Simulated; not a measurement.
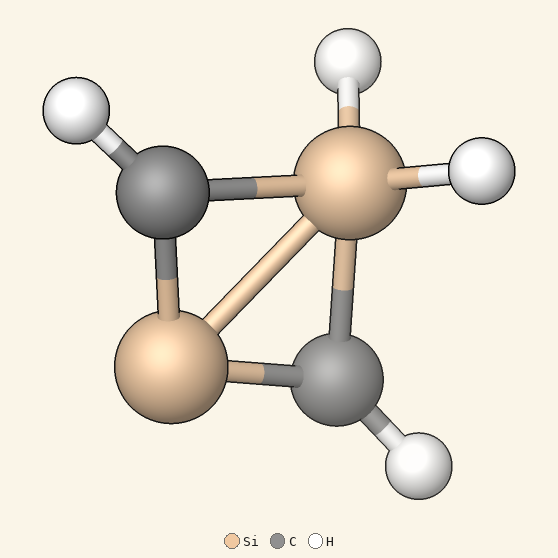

The geometry was computed by an optimisation with PBE0-D4/def2-TZVP. No frequency run is at hand to confirm it as a minimum. Method: RKS PBE-D4/def2-TZVPP.

Estimate the dispersion correction.

Answer. −21.6 kJ/mol.

Timing: the PBE-D4/def2-TZVPP run behind this (8 atoms in its input) took 6 s of wall time on 2 threads of Arm Neoverse N1. The host was shared, and the program was a development build.
